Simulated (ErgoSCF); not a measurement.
# HF/def2-TZVPD run of LiF (SMILES [Li][F])

What is the vertical ionisation energy of LiF at HF/def2-TZVPD? 

The calculation is run with ErgoSCF 3.8.

4 further runs of the same task are left out: 1 that didn't finish, 3 set aside as unsound or not needed.

### Step 1. The structure to begin with

LiF: 2 atoms, total charge 0, spin state singlet. SMILES: `[Li][F]`. Geometry: a GFN2-xTB relaxation, a rough one for these elements and not checked as a minimum.

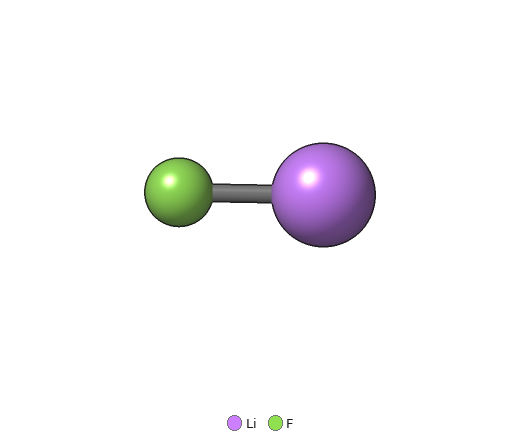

Viewed from a chosen angle; lithium purple, fluorine green.

### Step 2. The energy at HF/def2-TZVPD

File input.xyz:

```xyz
2

Li    -0.647950     0.212950    -0.336390
F      0.647950    -0.212950     0.336390
```

File run.inp:

```
# FLi
set_nthreads(1)
molecule "input.xyz"
scf.output_mulliken_pop = 1
charge = 0
tmpdir = "."
basis = "def2-TZVPD"
scf.max_number_of_iterations = 150
run "HF"
```

The basis set def2-TZVPD is read from a file made from the Basis Set Exchange's data (not shown).

Run with:

```
$ ergo run.inp
```

Standard output:

```text
INMA ERGO version 3.8
INMA reading input from file run.inp
INMA  output_mulliken_pop := 1
INMA  charge := 0
INMA  basis := def2-TZVPD
INMA Basis really set to def2-TZVPD
INMA  max_number_of_iterations := 150
INMA running HF
INMA Running HF
INSC SCF_general constructor, number of basis functions: 57
INSC Min internuclear distance:      2.87424 a.u.  =      1.52098 Angstrom
INSC Max internuclear distance:      2.87424 a.u.  =      1.52098 Angstrom
INSC Euclidean norm of overlap matrix =          4.43169925593  (acc 1.49e-08)
INSC Euclidean norm of invCholFactor after truncation =         18.32617564492
INSC Beginning of SCF cycle 1
INSC nuclearEnergy, energy_2el, energy = 9.393801, 32.141206, -22.367464
INSC Energy   1 =        -22.36746377653
INSC maxabs FDS-SDF is     4.21
INDE PURIFICATION CONVERGED after 30 iterations
INDE E(LUMO) - E(HOMO) >=          2.09232611505 =         56.93509434135 eV
INDE E(LUMO) - E(HOMO) <=          2.54586588688 =         69.27654030946 eV
INSC Beginning of SCF cycle 2
INSC nuclearEnergy, energy_2el, energy = 9.393801, 75.240483, -100.425723
INSC Energy   2 =       -100.42572291414
INSC maxabs FDS-SDF is     2.77
INSC using DIIS to get combined Fock matrix, number of iters used for DIIS:  2
INDE PURIFICATION CONVERGED after 47 iterations
INDE E(LUMO) - E(HOMO) >=          0.05679158161 =          1.54537767014 eV
INDE E(LUMO) - E(HOMO) <=          0.06201241509 =          1.68744378715 eV
INSC Beginning of SCF cycle 3
INSC nuclearEnergy, energy_2el, energy = 9.393801, 46.739313, -106.406709
INSC Energy   3 =       -106.40670894409  ( diff     -5.980986029951438 )
INSC maxabs FDS-SDF is    0.739
INSC using DIIS to get combined Fock matrix, number of iters used for DIIS:  3
INDE PURIFICATION CONVERGED after 37 iterations
INDE E(LUMO) - E(HOMO) >=          0.53863750148 =         14.65707316947 eV
INDE E(LUMO) - E(HOMO) <=          0.61451968807 =         16.72193266781 eV
INSC Beginning of SCF cycle 4
INSC nuclearEnergy, energy_2el, energy = 9.393801, 53.669456, -106.981303
INSC Energy   4 =       -106.98130290874  ( diff     -0.574593964649097 )
INSC maxabs FDS-SDF is   0.0644
INSC using DIIS to get combined Fock matrix, number of iters used for DIIS:  4
INDE PURIFICATION CONVERGED after 34 iterations
INDE E(LUMO) - E(HOMO) >=          0.48855178358 =         13.29417134762 eV
INDE E(LUMO) - E(HOMO) <=          0.54414345076 =         14.80689768274 eV
INSC Beginning of SCF cycle 5
INSC nuclearEnergy, energy_2el, energy = 9.393801, 53.740887, -106.986109
INSC Energy   5 =       -106.98610925229  ( diff     -0.004806343553796 )
INSC maxabs FDS-SDF is    0.026
INSC using DIIS to get combined Fock matrix, number of iters used for DIIS:  5
INDE PURIFICATION CONVERGED after 35 iterations
INDE E(LUMO) - E(HOMO) >=          0.47770254282 =         12.99894846562 eV
INDE E(LUMO) - E(HOMO) <=          0.55752827358 =         15.17111726802 eV
INSC Beginning of SCF cycle 6
INSC nuclearEnergy, energy_2el, energy = 9.393801, 53.638709, -106.986843
INSC Energy   6 =       -106.98684304822  ( diff     -0.000733795925854 )
INSC maxabs FDS-SDF is  0.00756
INSC using DIIS to get combined Fock matrix, number of iters used for DIIS:  6
INDE PURIFICATION CONVERGED after 35 iterations
INDE E(LUMO) - E(HOMO) >=          0.47334041178 =         12.88024883225 eV
INDE E(LUMO) - E(HOMO) <=          0.54932871952 =         14.94799603443 eV
INSC Beginning of SCF cycle 7
INSC nuclearEnergy, energy_2el, energy = 9.393801, 53.595674, -106.986893
INSC Energy   7 =       -106.98689307084  ( diff     -0.000050022616762 )
INSC maxabs FDS-SDF is 0.000404
INSC using DIIS to get combined Fock matrix, number of iters used for DIIS:  7
INDE PURIFICATION CONVERGED after 35 iterations
INDE E(LUMO) - E(HOMO) >=          0.47338979029 =         12.88159249004 eV
INDE E(LUMO) - E(HOMO) <=          0.54935987154 =         14.94884372409 eV
INSC Beginning of SCF cycle 8
INSC nuclearEnergy, energy_2el, energy = 9.393801, 53.595397, -106.986894
INSC Energy   8 =       -106.98689370405  ( diff     -0.000000633215393 )
INSC maxabs FDS-SDF is 0.000287
INSC using DIIS to get combined Fock matrix, number of iters used for DIIS:  8
INDE PURIFICATION CONVERGED after 35 iterations
INDE E(LUMO) - E(HOMO) >=          0.47359416674 =         12.88715385667 eV
INDE E(LUMO) - E(HOMO) <=          0.54969043689 =         14.95783886537 eV
INSC Beginning of SCF cycle 9
INSC nuclearEnergy, energy_2el, energy = 9.393801, 53.597091, -106.986894
INSC Energy   9 =       -106.98689379217  ( diff     -0.000000088122334 )
INSC maxabs FDS-SDF is  3.8e-05
INSC using DIIS to get combined Fock matrix, number of iters used for DIIS:  9
INDE PURIFICATION CONVERGED after 35 iterations
INDE E(LUMO) - E(HOMO) >=          0.47357547264 =         12.88664516435 eV
INDE E(LUMO) - E(HOMO) <=          0.54964889893 =         14.95670856002 eV
INSC Beginning of SCF cycle 10
INSC nuclearEnergy, energy_2el, energy = 9.393801, 53.597009, -106.986894
INSC Energy  10 =       -106.98689379389  ( diff     -0.000000001718092 )
INSC maxabs FDS-SDF is 5.25e-06
INSC using DIIS to get combined Fock matrix, number of iters used for DIIS: 10
INDE PURIFICATION CONVERGED after 35 iterations
INDE E(LUMO) - E(HOMO) >=          0.47357415146 =         12.88660921304 eV
INDE E(LUMO) - E(HOMO) <=          0.54964574683 =         14.95662278695 eV
INSC Beginning of SCF cycle 11
INSC nuclearEnergy, energy_2el, energy = 9.393801, 53.596977, -106.986894
INSC Energy  11 =       -106.98689379397  ( diff     -0.000000000078217 )
INSC maxabs FDS-SDF is 5.07e-07
INSC using DIIS to get combined Fock matrix, number of iters used for DIIS: 10
INDE PURIFICATION CONVERGED after 35 iterations
INDE E(LUMO) - E(HOMO) >=          0.47357493607 =         12.88663056354 eV
INDE E(LUMO) - E(HOMO) <=          0.54964650614 =         14.95664344869 eV
INSC Beginning of SCF cycle 12
INSC nuclearEnergy, energy_2el, energy = 9.393801, 53.596978, -106.986894
INSC Energy  12 =       -106.98689379397  ( diff     -0.000000000001350 )
INSC maxabs FDS-SDF is 9.73e-08
RESC CONVERGED after  12 iterations.
RESC FINAL ENERGY:       -106.98689379397
TISC Main SCF loop took      5.09 usr cpu s       0.17 sys cpu s       5.28 wall s
INSC SCF: dipole_moment_x [atomic units] =      -2.10426509
INSC SCF: dipole_moment_y [atomic units] =       0.69157073
INSC SCF: dipole_moment_z [atomic units] =      -1.09245117
INSC Sum of Mulliken charges (electrons):      12.0000000
INSC Mulliken charge of atom 0 =       0.9031598
INSC Mulliken charge of atom 1 =      -0.9031598
INSC Sum of Mulliken atomic charges:       0.0000000
```

Run time: 6 s. Hardware: 1 thread of Arm Neoverse V1, shared host; peak memory 0.26 GiB.

### Step 3. The doublet cation at the same level

File geom.xyz:

```xyz
2
FLi
Li    -0.647950     0.212950    -0.336390
F      0.647950    -0.212950     0.336390
```

File input.ego:

```
set_nthreads(1)
molecule "geom.xyz"
scf.output_mulliken_pop = 1
spin_polarization = 1
basis = "def2-TZVPD"
scf.max_number_of_iterations = 150
tmpdir = "."
charge = 1
run "HF"
```

The basis set def2-TZVPD is read from a file made from the Basis Set Exchange's data (not shown).

Run with:

```
$ ergo < input.ego
```

Standard output:

```text
INMA ERGO version 3.8
INMA  output_mulliken_pop := 1
INMA  spin_polarization := 1
INMA  basis := def2-TZVPD
INMA Basis really set to def2-TZVPD
INMA  max_number_of_iterations := 150
INMA  charge := 1
INMA running HF
INMA Running HF
INSC SCF_general constructor, number of basis functions: 57
INSC Min internuclear distance:      2.87424 a.u.  =      1.52098 Angstrom
INSC Max internuclear distance:      2.87424 a.u.  =      1.52098 Angstrom
INSC Euclidean norm of overlap matrix =          4.43169925593  (acc 1.49e-08)
INSC Euclidean norm of invCholFactor after truncation =         18.32617564492
INSC Beginning of SCF cycle 1
INSC nuclearEnergy, energy_2el, energy = 9.393801, 26.995499, -22.187965
INSC Energy   1 =        -22.18796475373
INSC maxabs FDS-SDF (alpha) is     2.12
INSC maxabs FDS-SDF (beta ) is     1.76
INDE PURIFICATION CONVERGED after 29 iterations
INDE E(LUMO) - E(HOMO) >=          2.20432796304 =         59.98281990175 eV
INDE E(LUMO) - E(HOMO) <=          2.78073929015 =         75.66777123545 eV
INDE PURIFICATION CONVERGED after 34 iterations
INDE E(LUMO) - E(HOMO) >=          0.66243122468 =         18.02567200223 eV
INDE E(LUMO) - E(HOMO) <=          0.74695124593 =         20.32557895697 eV
INSC <S2>_exact =   0.750, <S2> =          0.75000983201
INSC Beginning of SCF cycle 2
INSC nuclearEnergy, energy_2el, energy = 9.393801, 70.965109, -97.437758
INSC Energy   2 =        -97.43775834659
INSC maxabs FDS-SDF (alpha) is     1.42
INSC maxabs FDS-SDF (beta ) is     1.44
INSC using DIIS to get combined Fock matrix, number of iters used for DIIS:  2
INDE PURIFICATION CONVERGED after 40 iterations
INDE E(LUMO) - E(HOMO) >=          0.24932275517 =          6.78441782331 eV
INDE E(LUMO) - E(HOMO) <=          0.29584455871 =          8.05034059422 eV
ERDE Error in purification: Puri->info.converged() returned false.
ERDE get_dens_from_fock  (GetDensFromFock class) : error while getting density matrix; trying with diagonalization instead.
INDE E_HOMO =         -0.58125638506
INDE E_LUMO =         -0.58125638506
INSC <S2>_exact =   0.750, <S2> =          0.75557464345
INSC Beginning of SCF cycle 3
INSC nuclearEnergy, energy_2el, energy = 9.393801, 45.359269, -106.375269
INSC Energy   3 =       -106.37526862627  ( diff     -8.937510279685085 )
INSC maxabs FDS-SDF (alpha) is    0.278
INSC maxabs FDS-SDF (beta ) is    0.196
INSC using DIIS to get combined Fock matrix, number of iters used for DIIS:  3
INDE PURIFICATION CONVERGED after 33 iterations
INDE E(LUMO) - E(HOMO) >=          0.86179284832 =         23.45057817175 eV
INDE E(LUMO) - E(HOMO) <=          0.96599372917 =         26.28602860140 eV
INDE PURIFICATION CONVERGED after 36 iterations
WADE The intersection of lumoInterval_F_ort_prev_expanded and lumoIntervalNew is empty set!
WADE The intersection of homoInterval_F_ort_prev_expanded and homoIntervalNew is empty set!
INDE E(LUMO) - E(HOMO) >=          0.60001135644 =         16.32714085008 eV
INDE E(LUMO) - E(HOMO) <=          0.86724640441 =         23.59897699352 eV
INSC <S2>_exact =   0.750, <S2> =          0.75231714469
INSC Beginning of SCF cycle 4
INSC nuclearEnergy, energy_2el, energy = 9.393801, 47.545282, -106.620589
INSC Energy   4 =       -106.62058939660  ( diff     -0.245320770328632 )
INSC maxabs FDS-SDF (alpha) is   0.0777
INSC maxabs FDS-SDF (beta ) is   0.0254
INSC using DIIS to get combined Fock matrix, number of iters used for DIIS:  4
INDE PURIFICATION CONVERGED after 31 iterations
INDE E(LUMO) - E(HOMO) >=          0.85997930565 =         23.40122916144 eV
INDE E(LUMO) - E(HOMO) <=          1.00075276774 =         27.23187022985 eV
INDE PURIFICATION CONVERGED after 32 iterations
INDE E(LUMO) - E(HOMO) >=          0.72495403396 =         19.72700432295 eV
INDE E(LUMO) - E(HOMO) <=          0.86834644650 =         23.62891066402 eV
INSC <S2>_exact =   0.750, <S2> =          0.75266565800
INSC Beginning of SCF cycle 5
INSC nuclearEnergy, energy_2el, energy = 9.393801, 47.893224, -106.631558
INSC Energy   5 =       -106.63155814004  ( diff     -0.010968743441367 )
INSC maxabs FDS-SDF (alpha) is   0.0162
INSC maxabs FDS-SDF (beta ) is   0.0121
INSC using DIIS to get combined Fock matrix, number of iters used for DIIS:  5
INDE PURIFICATION CONVERGED after 31 iterations
INDE E(LUMO) - E(HOMO) >=          0.87272144677 =         23.74796048673 eV
INDE E(LUMO) - E(HOMO) <=          1.03257460209 =         28.09778645958 eV
INDE PURIFICATION CONVERGED after 33 iterations
INDE E(LUMO) - E(HOMO) >=          0.73036718420 =         19.87430364553 eV
INDE E(LUMO) - E(HOMO) <=          0.88597920679 =         24.10872251701 eV
INSC <S2>_exact =   0.750, <S2> =          0.75331048212
INSC Beginning of SCF cycle 6
INSC nuclearEnergy, energy_2el, energy = 9.393801, 47.953838, -106.632048
INSC Energy   6 =       -106.63204840403  ( diff     -0.000490263984261 )
INSC maxabs FDS-SDF (alpha) is  0.00208
INSC maxabs FDS-SDF (beta ) is   0.0022
INSC using DIIS to get combined Fock matrix, number of iters used for DIIS:  6
INDE PURIFICATION CONVERGED after 31 iterations
INDE E(LUMO) - E(HOMO) >=          0.87303206893 =         23.75641294637 eV
INDE E(LUMO) - E(HOMO) <=          1.01271146534 =         27.55728297087 eV
INDE PURIFICATION CONVERGED after 33 iterations
INDE E(LUMO) - E(HOMO) >=          0.72916111194 =         19.84148474729 eV
INDE E(LUMO) - E(HOMO) <=          0.88482995660 =         24.07744982621 eV
INSC <S2>_exact =   0.750, <S2> =          0.75353787824
INSC Beginning of SCF cycle 7
INSC nuclearEnergy, energy_2el, energy = 9.393801, 47.955655, -106.632071
INSC Energy   7 =       -106.63207071736  ( diff     -0.000022313336387 )
INSC maxabs FDS-SDF (alpha) is 0.000543
INSC maxabs FDS-SDF (beta ) is 0.000702
INSC using DIIS to get combined Fock matrix, number of iters used for DIIS:  7
INDE PURIFICATION CONVERGED after 31 iterations
INDE E(LUMO) - E(HOMO) >=          0.87364445767 =         23.77307689285 eV
INDE E(LUMO) - E(HOMO) <=          1.01333833897 =         27.57434107148 eV
INDE PURIFICATION CONVERGED after 33 iterations
INDE E(LUMO) - E(HOMO) >=          0.72850692705 =         19.82368346956 eV
INDE E(LUMO) - E(HOMO) <=          0.88432454568 =         24.06369689424 eV
INSC <S2>_exact =   0.750, <S2> =          0.75365032966
INSC Beginning of SCF cycle 8
INSC nuclearEnergy, energy_2el, energy = 9.393801, 47.955354, -106.632074
INSC Energy   8 =       -106.63207355826  ( diff     -0.000002840897210 )
INSC maxabs FDS-SDF (alpha) is 0.000181
INSC maxabs FDS-SDF (beta ) is 0.000167
INSC using DIIS to get combined Fock matrix, number of iters used for DIIS:  8
INDE PURIFICATION CONVERGED after 31 iterations
INDE E(LUMO) - E(HOMO) >=          0.87386625512 =         23.77911230901 eV
INDE E(LUMO) - E(HOMO) <=          1.01352218239 =         27.57934370579 eV
INDE PURIFICATION CONVERGED after 33 iterations
INDE E(LUMO) - E(HOMO) >=          0.72828927877 =         19.81776095816 eV
INDE E(LUMO) - E(HOMO) <=          0.88416580365 =         24.05937730359 eV
INSC <S2>_exact =   0.750, <S2> =          0.75369133849
INSC Beginning of SCF cycle 9
INSC nuclearEnergy, energy_2el, energy = 9.393801, 47.955608, -106.632074
INSC Energy   9 =       -106.63207375978  ( diff     -0.000000201522369 )
INSC maxabs FDS-SDF (alpha) is 2.73e-05
INSC maxabs FDS-SDF (beta ) is 2.05e-05
INSC using DIIS to get combined Fock matrix, number of iters used for DIIS:  9
INDE PURIFICATION CONVERGED after 31 iterations
INDE E(LUMO) - E(HOMO) >=          0.87388854037 =         23.77971872164 eV
INDE E(LUMO) - E(HOMO) <=          1.01353292741 =         27.57963609258 eV
INDE PURIFICATION CONVERGED after 33 iterations
INDE E(LUMO) - E(HOMO) >=          0.72825558505 =         19.81684410524 eV
INDE E(LUMO) - E(HOMO) <=          0.88414295855 =         24.05875565666 eV
INSC <S2>_exact =   0.750, <S2> =          0.75369700476
INSC Beginning of SCF cycle 10
INSC nuclearEnergy, energy_2el, energy = 9.393801, 47.955619, -106.632074
INSC Energy  10 =       -106.63207376311  ( diff     -0.000000003321887 )
INSC maxabs FDS-SDF (alpha) is 5.05e-06
INSC maxabs FDS-SDF (beta ) is 3.11e-06
INSC using DIIS to get combined Fock matrix, number of iters used for DIIS: 10
INDE PURIFICATION CONVERGED after 31 iterations
INDE E(LUMO) - E(HOMO) >=          0.87389388521 =         23.77986416206 eV
INDE E(LUMO) - E(HOMO) <=          1.01353363203 =         27.57965526643 eV
INDE PURIFICATION CONVERGED after 33 iterations
INDE E(LUMO) - E(HOMO) >=          0.72825417362 =         19.81680569833 eV
INDE E(LUMO) - E(HOMO) <=          0.88414303319 =         24.05875768783 eV
INSC <S2>_exact =   0.750, <S2> =          0.75369737818
INSC Beginning of SCF cycle 11
INSC nuclearEnergy, energy_2el, energy = 9.393801, 47.955599, -106.632074
INSC Energy  11 =       -106.63207376319  ( diff     -0.000000000081315 )
INSC maxabs FDS-SDF (alpha) is 6.12e-07
INSC maxabs FDS-SDF (beta ) is 4.84e-07
INSC using DIIS to get combined Fock matrix, number of iters used for DIIS: 10
INDE PURIFICATION CONVERGED after 31 iterations
INDE E(LUMO) - E(HOMO) >=          0.87389395918 =         23.77986617496 eV
INDE E(LUMO) - E(HOMO) <=          1.01353298274 =         27.57963759810 eV
INDE PURIFICATION CONVERGED after 33 iterations
INDE E(LUMO) - E(HOMO) >=          0.72825255712 =         19.81676171122 eV
INDE E(LUMO) - E(HOMO) <=          0.88414193408 =         24.05872777964 eV
INSC <S2>_exact =   0.750, <S2> =          0.75369740969
INSC Beginning of SCF cycle 12
INSC nuclearEnergy, energy_2el, energy = 9.393801, 47.955597, -106.632074
INSC Energy  12 =       -106.63207376319  ( diff     -0.000000000002544 )
INSC maxabs FDS-SDF (alpha) is 1.17e-07
INSC maxabs FDS-SDF (beta ) is 1.08e-07
RESC CONVERGED after  12 iterations.
RESC FINAL ENERGY:       -106.63207376319
RESC FINAL <S2> =          0.75369740969
TISC Main SCF loop took      8.08 usr cpu s       0.32 sys cpu s       8.45 wall s
INSC SCF: dipole_moment_x [atomic units] =      -1.03626173
INSC SCF: dipole_moment_y [atomic units] =       0.34056939
INSC SCF: dipole_moment_z [atomic units] =      -0.53798609
INSC Sum of Mulliken charges (electrons):      11.0000000
INSC Mulliken charge of atom 0 =       0.9459103
INSC Mulliken charge of atom 1 =       0.0540897
INSC Sum of Mulliken atomic charges:       1.0000000
INSC Mulliken spin density of atom 0 =      -0.0059306
INSC Mulliken spin density of atom 1 =       1.0059306
INSC Sum of Mulliken atomic spin densities:       1.0000000
```

It took 9 s on 1 thread of Arm Neoverse V1, shared host; peak memory 0.26 GiB.

### Step 4. Outcome

At HF/def2-TZVPD:

```
                                          quantity          value
                         singlet LiF: total energy  -106.98689 Eh
                        singlet LiF: dipole moment         6.28 D
                      doublet cation: total energy  -106.63207 Eh
                              doublet cation: ⟨S²⟩          0.754
vertical ionisation energy (to the doublet cation)       9.655 eV
```

**Reading.** Removing an electron at fixed nuclei costs 9.66 eV (932 kJ/mol).
